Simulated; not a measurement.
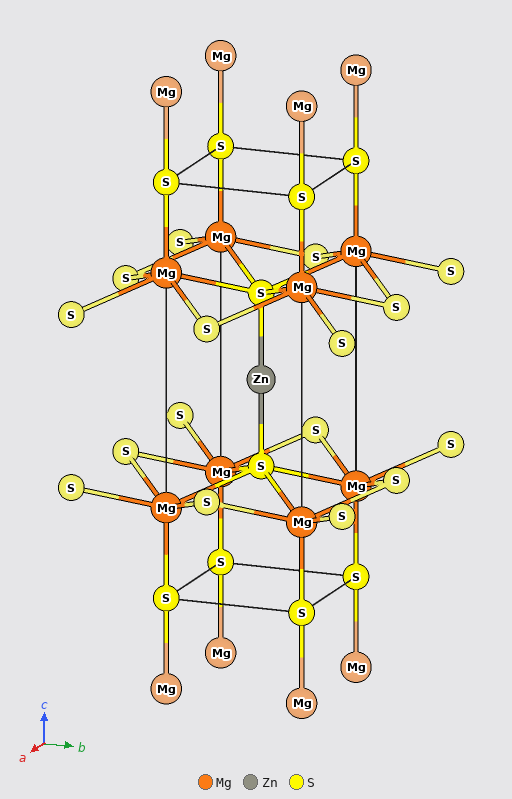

Structure drawing (ball-and-stick), viewed slightly off an axis. The conventional unit cell is outlined; an atom on or near a face, edge or corner is repeated at each equivalent position. The bonded neighbours beyond the faces are included, in fainter colours. Cell: a = 3.57 Å, b = 3.57 Å, c = 10.57 Å, α = 90.00°, β = 90.00°, γ = 90.00°.

Origin of the cell: a random cell made by a generator, so it need not be a real form of the compound. Earlier steps of the study may have refined or changed the cell and positions. It went into a calculation with the program.

What can be read from this drawing?

The structure is one of Mg2ZnS3. Symmetry: P4/mmm (No. 123), primitive tetragonal lattice. One cell contains 2 Mg, 1 Zn, 3 S, 6 atoms in all. Each Mg has five S at about 2.3 to 2.6 Å. Zn is linked to two S in a linear arrangement at about 2.2 Å. S takes two kinds of site: 1a with two Mg in a linear arrangement at about 2.3 Å; 2h with four Mg and one Zn (about 2.6 Å to Mg, 2.2 Å to Zn). The bonds build a three-dimensional framework.

Method used: DFT PBE, scalar-relativistic, plane waves, PAW. It ran with a kinetic-energy cutoff of 420 eV, Brillouin-zone sampling on a 10×10×4 mesh, Gaussian smearing of 0.1 eV, no spin polarisation.

What is the band gap, if any?

A metal: bands cross the Fermi level.

What are the atomic charges by Bader's partition?

Mg +1.65 e; Zn +0.51 e; S -1.32 to -1.17 e.

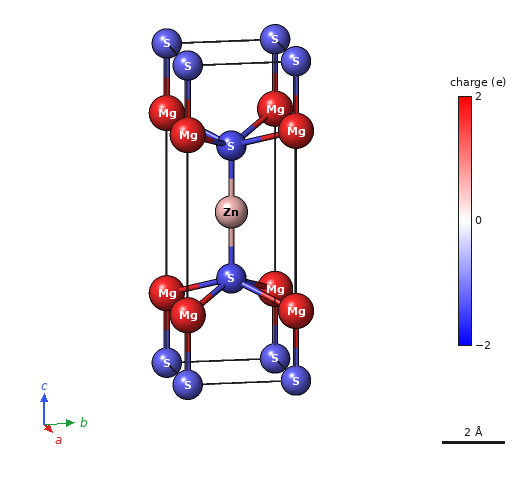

The atoms coloured by those charges. The run's cell of 6 atoms is drawn.

Is this the optimised geometry for these settings?

Yes. All forces vanish to within 0.01 eV/Å. The pressure is 0.0 GPa, close to zero.

Run time: the PBE single point behind this (6 atoms in its input) needed 53 s on one thread of Intel Xeon 6975P-C (Granite Rapids), with a peak memory of 0.7 GiB. Launch command: `dft run input.yaml --threads 1 --pin off --max-ram 2560MiB --backend cpu --events-out ev --progress --plain --runs-dir out`. The host was shared, so the time is rough. The program was a development build.
